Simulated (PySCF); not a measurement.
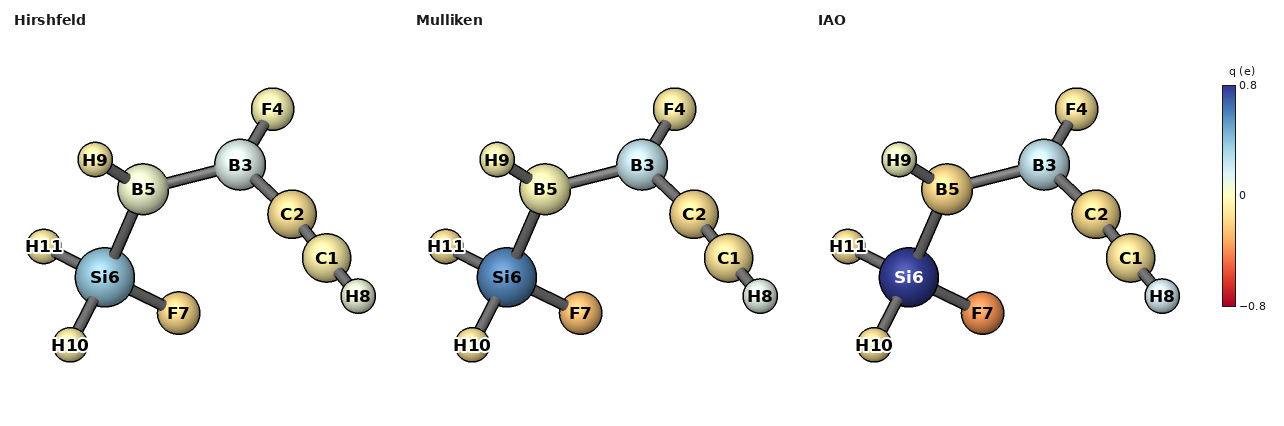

Atomic charges of one calculation by 3 schemes, on one colour scale. The computed structure is the end point of a PBE0-D3(BJ)/def2-SVP optimisation. No frequency run is at hand to confirm it as a minimum. Method: PBE0/STO-3G (PySCF 2.14.0).

Question: Which scheme gives the most polar picture (largest mean size of the charges)?

Answer: The IAO charges are the largest in size here, and the Hirshfeld charges the smallest.

Question: On which atom do the schemes disagree most?

Answer: On Si6 (from 0.37 to 0.78 e).

List the charges (e), one line for each set of equivalent atoms.

```
atom  Hirshfeld  Mulliken    IAO
  C1      −0.07     −0.12  −0.13
  C2      −0.13     −0.15  −0.16
  B3       0.14      0.22   0.23
  F4      −0.02     −0.08  −0.12
  B5       0.05     −0.03  −0.17
 Si6       0.37      0.58   0.78
  F7      −0.17     −0.25  −0.37
  H8       0.08      0.12   0.16
  H9      −0.06     −0.03   0.03
 H10      −0.09     −0.12  −0.13
 H11      −0.09     −0.13  −0.13
```

Timing: the PBE0/STO-3G NMR shielding run behind this (11 atoms in its input) took 3.3 s on one thread of Arm Neoverse V2, with a peak memory of 0.54 GiB. The host was shared with other jobs.
